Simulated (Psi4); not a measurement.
## Run report: CH$_{3}$NSn, excited-state calculation

CH$_{3}$NSn, computed with TDHF/def2-TZVP, RHF, core potentials def2 (Psi4 1.11).

The geometry comes from this level: PBE0-D4/def2-TZVP.

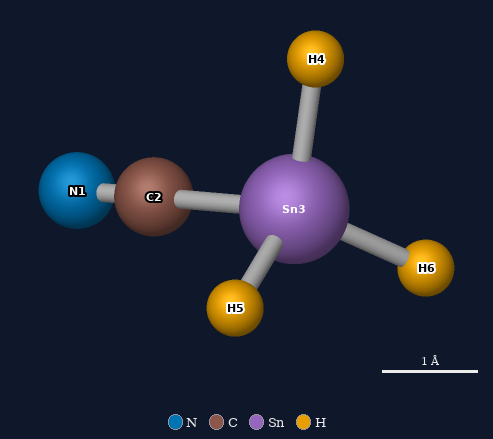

Figure 1. The input geometry (ball-and-stick view, seen at a tilt; atoms are numbered from 1 in the order of the input). Sticks mark near contacts. Bond lengths as drawn: C–N 1.15 Å, C–Sn 2.11 Å and H–Sn 1.70 Å.

**Results in brief**

- outcome: converged
- total energy: −307.422335 hartree
- basis functions: 130
- HOMO: −12.52 eV
- LUMO: 1.92 eV
- dipole moment: 4.54 D
- lowest excitation: 6.46 eV
- hardware: 1 thread of Intel Xeon (Sapphire Rapids), 16 GiB of memory available, shared host
- wall time: 26 s
- peak memory: 0.76 GiB

**The input (calc.dat)**
```python
memory 1600 mb

molecule m {
  N      2.057000    -0.924700     1.310700
  C      1.149600    -0.518100     0.728500
  Sn    -0.513900     0.221600    -0.342800
  H     -0.145000     1.830100    -0.731400
  H     -0.663700    -0.763700    -1.714300
  H     -1.841900     0.090700     0.703000
  symmetry c1
}

set globals {
  basis def2-TZVP
  reference rhf
  puream true
  scf_type pk
  save_jk true
}

from psi4.driver.procrouting.response.scf_response import tdscf_excitations
e, wfn = energy("scf", return_wfn=True)
states = tdscf_excitations(wfn, states=2, tda=False)
print_variables()
```

Launch command:
```bash
psi4 calc.dat calc.out -n 1
```

**Output**
```
Psi4 1.11 release

   => Loading Basis Set <=

    Name: DEF2-TZVP
    Role: ORBITAL
    Keyword: BASIS

    !!!  WARNING: ECP capability is in beta. Please check occupations closely.  !!!

         ---------------------------------------------------------
                                   SCF
                              RHF Reference
                        1 Threads,   1525 MiB Core
         ---------------------------------------------------------

  ==> Geometry <==

    Molecular point group: c1
    Full point group: C1

    Geometry (in Angstrom), charge = 0, multiplicity = 1:

       Center              X                  Y                   Z               Mass
    ------------   -----------------  -----------------  -----------------  -----------------
         N            2.202637152763    -0.982248590531     1.416542439606    14.003074004430
         C            1.295237152763    -0.575648590531     0.834342439606    12.000000000000
         SN          -0.368262847237     0.164051409469    -0.236957560394   119.902201630000
         H            0.000637152763     1.772551409469    -0.625557560394     1.007825032230
         H           -0.518062847237    -0.821248590531    -1.608457560394     1.007825032230
         H           -1.696262847237     0.033151409469     0.808842439606     1.007825032230

  Running in c1 symmetry.

  Rotational constants: A =      2.10073  B =      0.09639  C =      0.09639 [cm^-1]
  Rotational constants: A =  62978.25757  B =   2889.62939  C =   2889.61497 [MHz]
  Nuclear repulsion =  104.330604119022212

  Charge       = 0
  Multiplicity = 1
  Electrons    = 38
  Nalpha       = 19
  Nbeta        = 19

  ==> Algorithm <==

  SCF Algorithm Type is PK.
  DIIS enabled.
  MOM disabled.
  Fractional occupation disabled.
  Guess Type is SAD.
  Energy threshold   = 1.00e-06
  Density threshold  = 1.00e-06
  Integral threshold = 1.00e-12

  ==> Primary Basis <==

  Basis Set: DEF2-TZVP
    Blend: DEF2-TZVP
    Number of shells: 50
    Number of basis functions: 130
    Number of Cartesian functions: 149
    Spherical Harmonics?: true
    Max angular momentum: 3

  Core potential: DEF2-TZVP
    Number of shells: 4
    Number of ECP primitives: 18
    Number of ECP core electrons: 28
    Max angular momentum: 3

  ==> Integral Setup <==

  Using in-core PK algorithm.
   Calculation information:
      Number of atoms:                   6
      Number of AO shells:              50
      Number of primitives:             87
      Number of atomic orbitals:       149
      Number of basis functions:       130

      Integral cutoff                 1.00e-12
      Number of threads:                 1

  Performing in-core PK
  Using 72513740 doubles for integral storage.
  We computed 712560 shell quartets total.
  Whereas there are 813450 unique shell quartets.

  ==> DiskJK: Disk-Based J/K Matrices <==

    J tasked:                  Yes
    K tasked:                  Yes
    wK tasked:                  No
    Memory [MiB]:             1144
    Schwarz Cutoff:          1E-12

  Minimum eigenvalue in the overlap matrix is 5.0001214121E-04.
  Reciprocal condition number of the overlap matrix is 9.0485465951E-05.
    Using symmetric orthogonalization.

  ==> Pre-Iterations <==

  SCF Guess: Superposition of Atomic Densities via on-the-fly atomic UHF (no occupation information).

 WARNING: Atomic UHF is not converging! Try casting from a smaller basis or call Rob at CCMST.
   -------------------------
    Irrep   Nso     Nmo
   -------------------------
     A        130     130
   -------------------------
    Total     130     130
   -------------------------

  ==> Iterations <==

                        Total Energy        Delta E     RMS |[F,P]|

   @RHF iter SAD:  -305.09856305218767   -3.05099e+02   0.00000e+00
   @RHF iter   1:  -307.35878009834005   -2.26022e+00   2.99387e-03 DIIS/ADIIS
   @RHF iter   2:  -307.41301561277317   -5.42355e-02   1.35328e-03 DIIS/ADIIS
   @RHF iter   3:  -307.42184362250975   -8.82801e-03   1.83859e-04 DIIS/ADIIS
   @RHF iter   4:  -307.42217755002315   -3.33928e-04   1.42209e-04 DIIS/ADIIS
   @RHF iter   5:  -307.42232603648586   -1.48486e-04   1.96421e-05 DIIS
   @RHF iter   6:  -307.42233376901959   -7.73253e-06   7.98545e-06 DIIS
   @RHF iter   7:  -307.42233473564119   -9.66622e-07   2.19596e-06 DIIS
   @RHF iter   8:  -307.42233482752488   -9.18837e-08   7.31898e-07 DIIS
  Energy and wave function converged.

  ==> Post-Iterations <==

    Orbital Energies [Eh]
    ---------------------

    Doubly Occupied:

       1A    -15.572942     2A    -11.251489     3A     -5.902331
       4A     -4.093575     5A     -4.090755     6A     -4.090754
       7A     -1.365620     8A     -1.360297     9A     -1.360296
      10A     -1.354586    11A     -1.354584    12A     -1.211480
      13A     -0.752187    14A     -0.605618    15A     -0.521647
      16A     -0.498152    17A     -0.498139    18A     -0.460163
      19A     -0.460136

    Virtual:

      20A      0.070612    21A      0.093983    22A      0.094019
      23A      0.120211    24A      0.145336    25A      0.145338
      26A      0.179736    27A      0.208216    28A      0.208259
      29A      0.243474    30A      0.341937    31A      0.341944
      32A      0.369222    33A      0.394969    34A      0.395022
      35A      0.427898    36A      0.427968    37A      0.428131
      38A      0.481342    39A      0.542480    40A      0.549443
      41A      0.549553    42A      0.551214    43A      0.649130
      44A      0.649168    45A      0.793193    46A      0.804322
      47A      0.804481    48A      0.827586    49A      0.904092
      50A      0.904478    51A      0.920370    52A      0.935437
      53A      0.936027    54A      1.050332    55A      1.050398
      56A      1.053712    57A      1.169316    58A      1.202448
      59A      1.265185    60A      1.265189    61A      1.369869
      62A      1.370038    63A      1.401099    64A      1.465819
      65A      1.466074    66A      1.500593    67A      1.500929
      68A      1.557929    69A      1.743365    70A      1.743450
      71A      1.746748    72A      1.887893    73A      1.887969
      74A      1.905105    75A      1.978837    76A      1.979098
      77A      2.000521    78A      2.000650    79A      2.031905
      80A      2.173786    81A      2.268589    82A      2.490470
      83A      2.498310    84A      2.498398    85A      2.595765
      86A      2.635171    87A      2.635254    88A      2.671245
      89A      2.671643    90A      2.677985    91A      2.730669
      92A      2.837663    93A      2.857001    94A      2.857039
      95A      2.962135    96A      2.968800    97A      3.042810
      98A      3.059521    99A      3.059920   100A      3.148233
     101A      3.148531   102A      3.330008   103A      3.330351
     104A      3.362696   105A      3.363305   106A      3.598901
     107A      3.728101   108A      3.728274   109A      3.792223
     110A      4.077519   111A      4.343543   112A      4.344166
     113A      4.617742   114A      4.878214   115A      4.878231
     116A      5.013638   117A      5.013662   118A      5.369148
     119A      5.369158   120A      5.899902   121A      5.900073
     122A      5.914323   123A      6.266661   124A     23.520810
     125A     33.308321   126A     37.128424   127A     37.500503
     128A     37.500549   129A     37.837965   130A    114.123580

    Final Occupation by Irrep:
              A
    DOCC [    19 ]
    NA   [    19 ]
    NB   [    19 ]

  @RHF Final Energy:  -307.42233482752488

   => Energetics <=

    Nuclear Repulsion Energy =            104.3306041190222118
    One-Electron Energy =                -709.8964983666105582
    Two-Electron Energy =                 298.1435594200635251
    Total Energy =                       -307.4223348275248782

Computation Completed

Properties will be evaluated at   0.000000,   0.000000,   0.000000 [a0]

Properties computed using the SCF density matrix

 Multipole Moments:

 ------------------------------------------------------------------------------------
     Multipole            Electronic (a.u.)      Nuclear  (a.u.)        Total (a.u.)
 ------------------------------------------------------------------------------------

 L = 1.  Multiply by 2.5417464519 to convert [e a0] to [Debye]
 Dipole X            :        -25.7347894           24.3291123           -1.4056770
 Dipole Y            :         11.4667407          -10.8395568            0.6271839
 Dipole Z            :        -16.5577247           15.6537593           -0.9039653
 Magnitude           :                                                    1.7850604

 ------------------------------------------------------------------------------------

	total time  =          5 seconds =       0.08 minutes

******************************************************************************************
**********                               WARNING                                **********
**********       The names of excited state variables changed between 1.5       **********
**********     and 1.6. For a quick solution, remove the symmetry specifier     **********
**********   from the variable name. For full details, see 'Notes on Psivars'   **********
**********                        in the documentation.                         **********
******************************************************************************************

         ---------------------------------------------------------
                         TDSCF excitation energies
         ---------------------------------------------------------

  ==> Options <==

     Residual threshold  : 1.0000e-04
     Initial guess       : denominators
     Reference           : RHF
     Solver type         : RPA (Hamiltonian)

  ==> Requested Excitations <==

      2 singlet states with A symmetry

  ==> Seeking the lowest 2 singlet states with A symmetry

                        Generalized Hamiltonian Solver

  ==> Options <==

    Max number of iterations        = 60
    Eigenvector tolerance           = 1.0000e-04
    Max number of expansion vectors = 400

  => Iterations <=
                              Max[D[value]]     Max[|R|]   # vectors
  HamiltonianSolver iter   1:   3.57305e-01  1.47286e-01      8
  HamiltonianSolver iter   2:   2.08171e-02  9.93544e-02     12
  HamiltonianSolver iter   3:   1.12726e-02  2.08187e-01     16
  HamiltonianSolver iter   4:   5.53268e-02  1.96133e-01     20
  HamiltonianSolver iter   5:   8.57369e-03  7.26762e-02     24
  HamiltonianSolver iter   6:   1.41622e-03  3.18865e-02     28
  HamiltonianSolver iter   7:   3.85051e-04  2.24403e-02     32
  HamiltonianSolver iter   8:   1.19835e-04  9.73135e-03     36
  HamiltonianSolver iter   9:   1.42671e-05  4.93735e-03     40
  HamiltonianSolver iter  10:   1.35890e-05  1.29281e-02     44
  HamiltonianSolver iter  11:   1.92057e-02  2.07364e-01     48
  HamiltonianSolver iter  12:   2.91031e-03  4.63829e-02     52
  HamiltonianSolver iter  13:   1.13960e-04  9.94734e-03     56
  HamiltonianSolver iter  14:   7.07793e-06  2.62896e-03     60
  HamiltonianSolver iter  15:   4.39858e-07  5.32354e-04     62
  HamiltonianSolver iter  16:   2.45799e-08  9.38045e-05     64      Converged

******************************************************************************************
**********                               WARNING                                **********
**********  Length-gauge rotatory strengths are **NOT** gauge-origin invariant  **********
******************************************************************************************

                                    Excitation Energy         Total Energy        Oscillator Strength             Rotatory Strength
     #   Sym: GS->ES (Trans)        au              eV              au          au (length)    au (velocity)    au (length)    au (velocity)
    ---- -------------------- --------------- --------------- --------------- --------------- --------------- --------------- ---------------
     1        A->A (1 A)       0.23757         6.46459        -307.18477       0.0000          0.0000          0.0000          0.0000
     2        A->A (1 A)       0.25983         7.07041        -307.16250       0.0008          0.0009          0.0000          0.0000

Contributing excitations and de-excitations
Only contributions with abs(coeff) > 1.00e-01 will be printed:

Excited State    1 (1 A):   0.23757 au   191.79 nm f = 0.0000
  Sums of squares: Xssq =  1.032800e+00; Yssq =  3.279965e-02; Xssq - Yssq =  1.000000e+00
     16a  ->  21a     0.158086 ( 2.499%)
     16a  ->  24a    -0.246625 ( 6.082%)
     16a  ->  27a     0.129398 ( 1.674%)
     16a  ->  28a    -0.121979 ( 1.488%)
     16a  ->  31a     0.110504 ( 1.221%)
     17a  ->  22a    -0.158179 ( 2.502%)
     17a  ->  25a     0.246767 ( 6.089%)
     17a  ->  27a     0.121992 ( 1.488%)
     17a  ->  28a     0.129428 ( 1.675%)
     17a  ->  30a    -0.110576 ( 1.223%)
     18a  ->  21a    -0.292297 ( 8.544%)
     18a  ->  24a     0.332000 (11.022%)
     18a  ->  25a     0.221653 ( 4.913%)
     18a  ->  28a     0.258101 ( 6.662%)
     18a  ->  31a    -0.132280 ( 1.750%)
     19a  ->  22a    -0.292490 ( 8.555%)
     19a  ->  24a    -0.221976 ( 4.927%)
     19a  ->  25a     0.332214 (11.037%)
     19a  ->  27a     0.258147 ( 6.664%)
     19a  ->  30a    -0.132366 ( 1.752%)

Excited State    2 (1 A):   0.25983 au   175.36 nm f = 0.0008
  Sums of squares: Xssq =  1.014565e+00; Yssq =  1.456453e-02; Xssq - Yssq =  1.000000e+00
     16a  ->  22a     0.170289 ( 2.900%)
     16a  ->  25a    -0.241434 ( 5.829%)
     16a  ->  27a    -0.132754 ( 1.762%)
     16a  ->  28a    -0.100944 ( 1.019%)
     16a  ->  30a     0.106646 ( 1.137%)
     17a  ->  21a    -0.170480 ( 2.906%)
     17a  ->  24a     0.241581 ( 5.836%)
     17a  ->  27a    -0.100893 ( 1.018%)
     17a  ->  28a     0.133003 ( 1.769%)
     17a  ->  31a    -0.106690 ( 1.138%)
     18a  ->  21a    -0.283638 ( 8.045%)
     18a  ->  22a    -0.154960 ( 2.401%)
     18a  ->  24a     0.290094 ( 8.415%)
     18a  ->  25a     0.281682 ( 7.934%)
     18a  ->  28a     0.251594 ( 6.330%)
     18a  ->  30a    -0.102537 ( 1.051%)
     18a  ->  31a    -0.102326 ( 1.047%)
     19a  ->  21a    -0.154915 ( 2.400%)
     19a  ->  22a     0.283512 ( 8.038%)
     19a  ->  24a     0.281447 ( 7.921%)
     19a  ->  25a    -0.290005 ( 8.410%)
     19a  ->  27a    -0.251257 ( 6.313%)
     19a  ->  30a     0.102331 ( 1.047%)
     19a  ->  31a    -0.102452 ( 1.050%)

******************************************************************************************
**********                               WARNING                                **********
**********       The names of excited state variables changed between 1.5       **********
**********     and 1.6. For a quick solution, remove the symmetry specifier     **********
**********   from the variable name. For full details, see 'Notes on Psivars'   **********
**********                        in the documentation.                         **********
******************************************************************************************

  Variable Map:
  ----------------------------------------------------------------------------
  "CURRENT ENERGY"           =>    -307.422334827525
  "CURRENT REFERENCE ENERGY" =>    -307.422334827525
  "DD SOLVATION ENERGY"      =>       0.000000000000
  "HF KINETIC ENERGY"        =>     176.654953111518
  "HF POTENTIAL ENERGY"      =>    -484.077287939043
  "HF TOTAL ENERGY"          =>    -307.422334827525
  "HF VIRIAL RATIO"          =>       2.740241807052
  "NUCLEAR REPULSION ENERGY" =>     104.330604119022
  "ONE-ELECTRON ENERGY"      =>    -709.896498366611
  "PCM POLARIZATION ENERGY"  =>       0.000000000000
  "PE ENERGY"                =>       0.000000000000
  "SCF ITERATION ENERGY"     =>    -307.422334827525
  "SCF ITERATIONS"           =>       8.000000000000
  "SCF TOTAL ENERGY"         =>    -307.422334827525
  "TWO-ELECTRON ENERGY"      =>     298.143559420064

  Array Variable Map:
  ----------------------------------------------------------------------------
  "CURRENT DIPOLE"           =>      -1.405677014429 ... -0.903965334645 1 by 3
  "SCF DIPOLE"               =>      -1.405677014429 ... -0.903965334645 1 by 3
  "SCF TOTAL ENERGIES"       =>    -305.098563052188 ... -307.422334827525 1 by 9

    Psi4 run time: 0:00:25.23
```

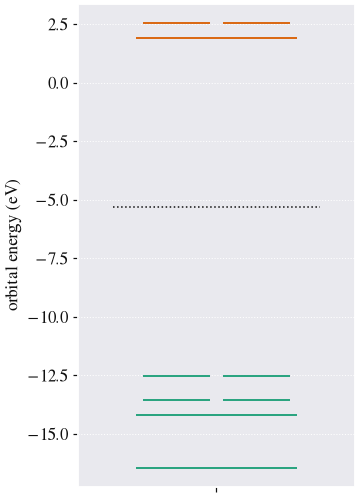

Figure 2. Orbital energies near the frontier; the dotted line parts filled from empty levels, and levels within 0.02 eV of each other stand side by side. Highest filled −12.52 eV, lowest empty 1.92 eV, 14.44 eV apart.
